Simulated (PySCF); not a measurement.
**C$_{7}$H$_{14}$FNSi: density, localisation and related maps**

```yaml
atoms:
  - { symbol: F, position_ang: [-4.3482, 0.9749, -0.5973] }
  - { symbol: C, position_ang: [-2.9777, 1.0837, -0.7269] }
  - { symbol: Si, position_ang: [-2.1706, -0.6238, -0.4133] }
  - { symbol: C, position_ang: [-1.1163, -0.9968, 1.1321] }
  - { symbol: C, position_ang: [0.0824, -1.2057, 0.1911] }
  - { symbol: C, position_ang: [1.3364, -0.4360, 0.5829] }
  - { symbol: C, position_ang: [2.4722, -0.4217, -0.4594] }
  - { symbol: C, position_ang: [2.3710, 1.1083, -0.5496] }
  - { symbol: C, position_ang: [1.2398, 1.0975, 0.4896] }
  - { symbol: N, position_ang: [-0.5669, -0.7065, -1.0177] }
  - { symbol: H, position_ang: [-2.7961, 1.4384, -1.7435] }
  - { symbol: H, position_ang: [-2.6652, 1.8612, -0.0273] }
  - { symbol: H, position_ang: [-3.1654, -1.6502, -0.7485] }
  - { symbol: H, position_ang: [-1.3800, -1.8805, 1.7016] }
  - { symbol: H, position_ang: [-0.9511, -0.1772, 1.8243] }
  - { symbol: H, position_ang: [0.3373, -2.2697, 0.0955] }
  - { symbol: H, position_ang: [1.6553, -0.7963, 1.5636] }
  - { symbol: H, position_ang: [3.4263, -0.7893, -0.0874] }
  - { symbol: H, position_ang: [2.2362, -0.9480, -1.3821] }
  - { symbol: H, position_ang: [3.2692, 1.6342, -0.2321] }
  - { symbol: H, position_ang: [2.0766, 1.4820, -1.5278] }
  - { symbol: H, position_ang: [0.2822, 1.4446, 0.1081] }
  - { symbol: H, position_ang: [1.4706, 1.6219, 1.4144] }
  - { symbol: H, position_ang: [-0.1294, -0.8253, -1.9160] }
```

Geometry: GFN2-xTB.

Level of theory: PBE0/pcSseg-1, SCF density, gas phase, non-relativistic in PySCF 2.14.0.

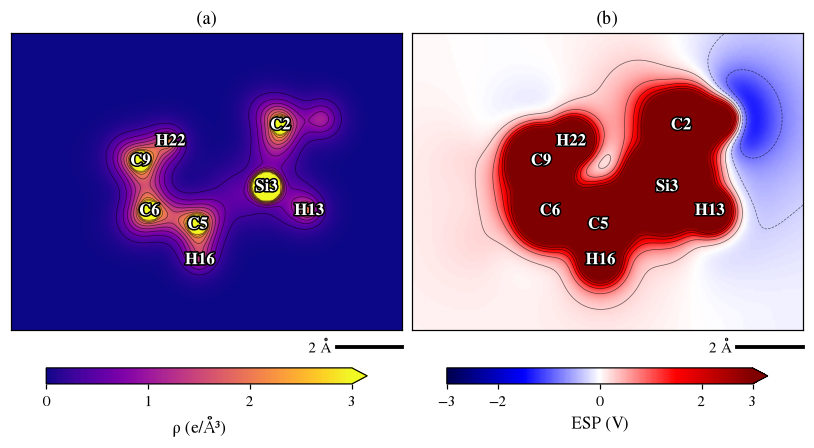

Figure 1. (a) total electron density; (b) molecular electrostatic potential on the plane of atoms C5, C6 and C9.

> What does the map show?

- The plane passes through C, Si and H nuclei.
- C–C (1.52 Å): ρ is about 1.7 e/Å³ halfway.
- C–Si (1.91 Å): ρ is about 0.95 e/Å³ halfway.
- C–H (1.10 Å): ρ is about 2 e/Å³ halfway.
- In this plane, outside the dense part of the molecule, the potential is most negative (−1.3 V) near F1, which lies off the plane.

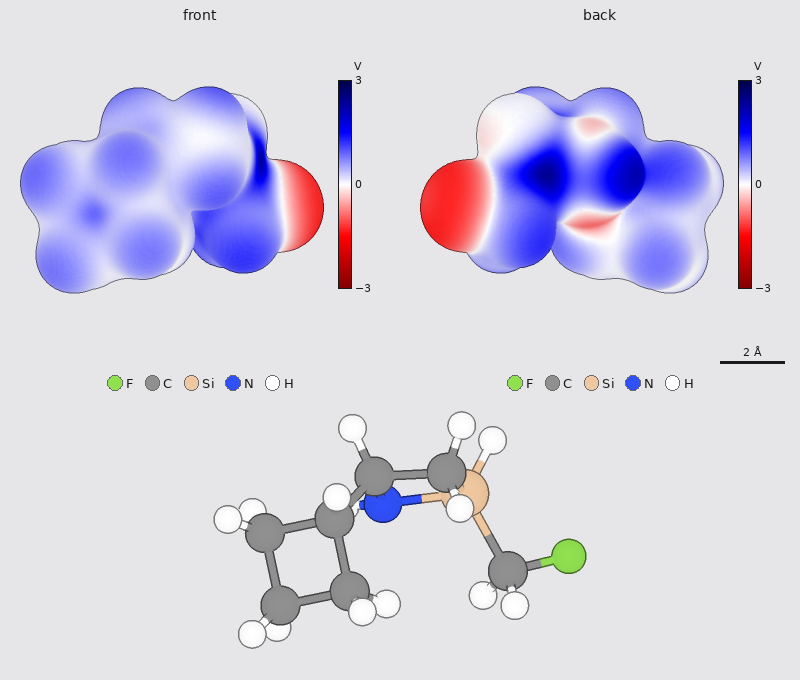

Figure 2. The electrostatic potential painted on the density surface at 0.004 e/bohr³, seen from the front and from behind; red is negative and blue positive. The bare structure is drawn below in the same view.

> Describe the electrostatic potential map.

The most negative region (about −1.3 V) lies over F1, the most positive (about +2.1 V) over Si3 and H24.

Timing: the PBE0/pcSseg-1 NMR shielding run behind this (24 atoms in its input) took 4.4 min on one thread of Intel Xeon at 2.5 GHz, with a peak memory of 1.1 GiB. The host was shared with other jobs.
